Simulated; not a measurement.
# The potential across Al(211)

A slab of Al(211) between vacuum on both sides (PBE, 20 × 10 k-points in the plane). The curve is the electrostatic potential energy of an electron, averaged over planes parallel to the surface; zero is the Fermi level.

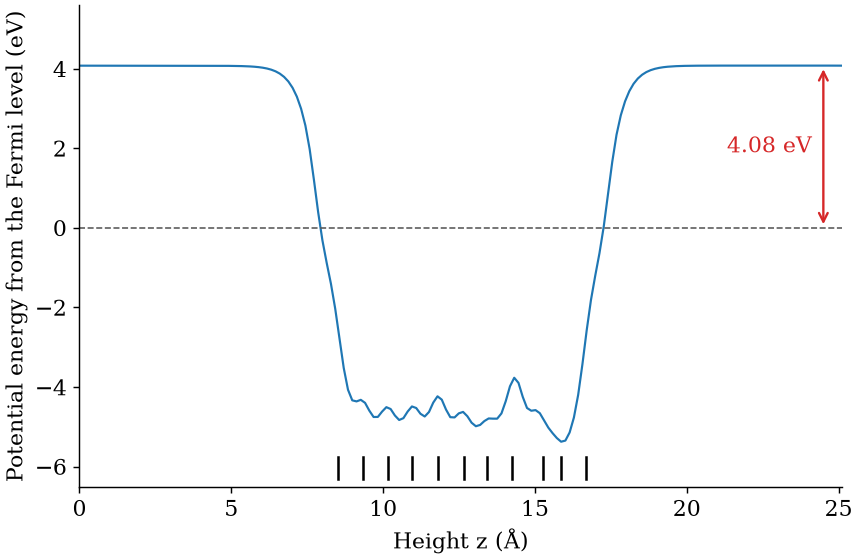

Away from the slab the potential is flat, and its height above the Fermi level is the work function: 4.08 eV on both faces. The ticks at the foot mark the 11 atomic layers, 8.2 Å from the first to the last. Near the lower face the layers keep the bulk's spacing, near the upper one they are relaxed. Near the atoms the curve depends on how their cores are smoothed; only its flat parts count here.

Values given without a source come from calculations.

The run (SCF and DOS, PBE, Al, 11 atoms, k-mesh 20×10×1, cutoff 420 eV) took 35 s on 2 threads of AMD EPYC 9R45 (Zen 5), shared host.
